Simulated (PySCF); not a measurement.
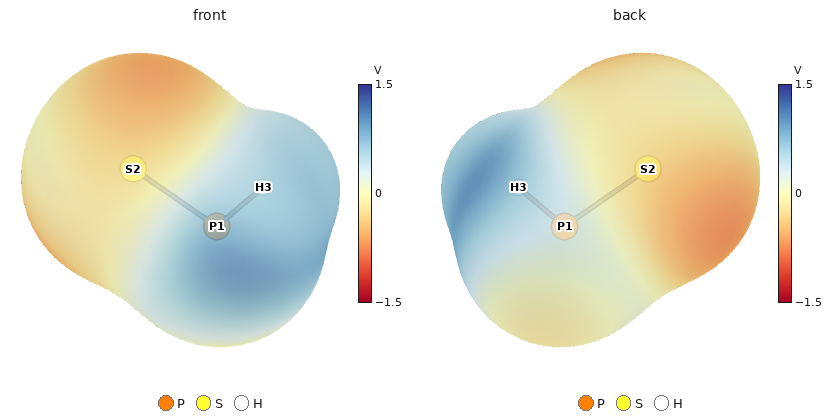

HPS (SMILES P=S). The electrostatic potential painted on the density surface at 0.001 e/bohr³, seen from the front and from behind; the colour scale runs from red (negative) to blue (positive).

Geometry: PBE0-D3(BJ)/def2-SVP.

The calculation used wB97X-D/def2-SVPD, SCF density, gas phase (PySCF 2.14.0).

Which sites attract a positive test charge, and which a negative one?

Answer. A positive charge is drawn to the negative regions and a negative charge to the positive ones. The most negative region (about −0.8 V, or −18 kcal/mol for a unit charge) lies over S2, the most positive (about +1.1 V, or +25 kcal/mol for a unit charge) over P1.

What dipole moment does the calculation give?

Answer. Its dipole moment is 1.52 D.

Run time: the TDDFT wB97X-D/def2-SVPD run behind this (3 atoms in its input) took 5.8 s on one thread (processor not recorded).
